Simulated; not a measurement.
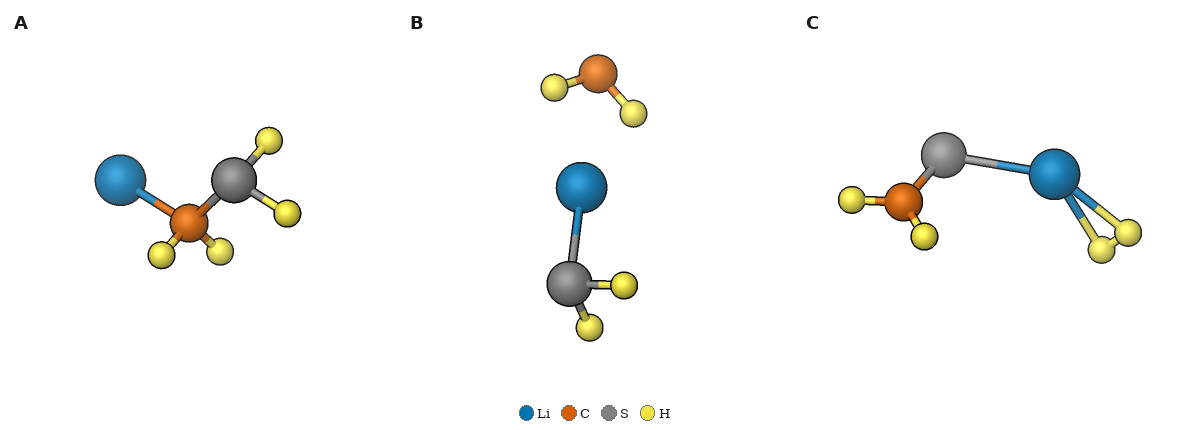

3 stationary structures of one formula. The species has charge +1 and is a spin singlet. Geometries: PBE-D4/def2-SVP. Electronic energies: PBE-D4/def2-SVP, without zero-point energy. No frequency run is at hand to confirm each as a minimum. Each is one conformer, not always the lowest.

Which is lowest in energy, and by how much?

C is lowest (C1); A lies 4.5 kcal/mol above it (C1), B lies 84.6 kcal/mol above it.

Run times: 3 timed runs behind this (inputs of 7 atoms) took 16 to 37 s of wall time each, on 2 threads of Arm Neoverse V2. The hosts were shared, so the times are rough. The program was a development build.
